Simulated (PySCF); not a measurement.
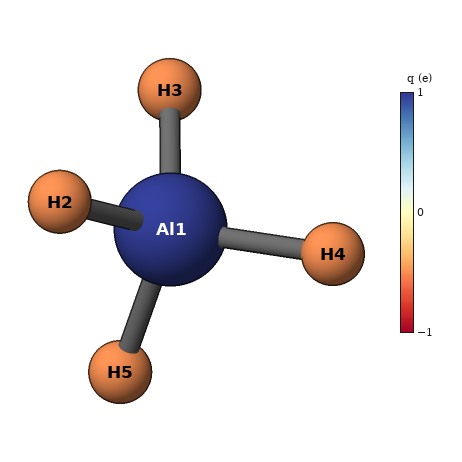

Atoms are coloured by their atomic polar tensor charges. State: charge −1, singlet. The computed structure is the end point of a PBE0/def2-TZVPD optimisation. Method: RKS-based PBE0, Al def2-TZVPD, H def2-TZVPD; non-relativistic; density fitting (PySCF 2.14.0).

List the atomic polar tensor charges.

| atom | value (e) |
| --- | --- |
| Al1 | 0.97 |
| H2 | −0.49 |
| H3 | −0.49 |
| H4 | −0.49 |
| H5 | −0.49 |

The PySCF run behind this (5 atoms in its input) took 12 s (wall time) on 2 threads of Arm Neoverse N1. The host was shared with other jobs.
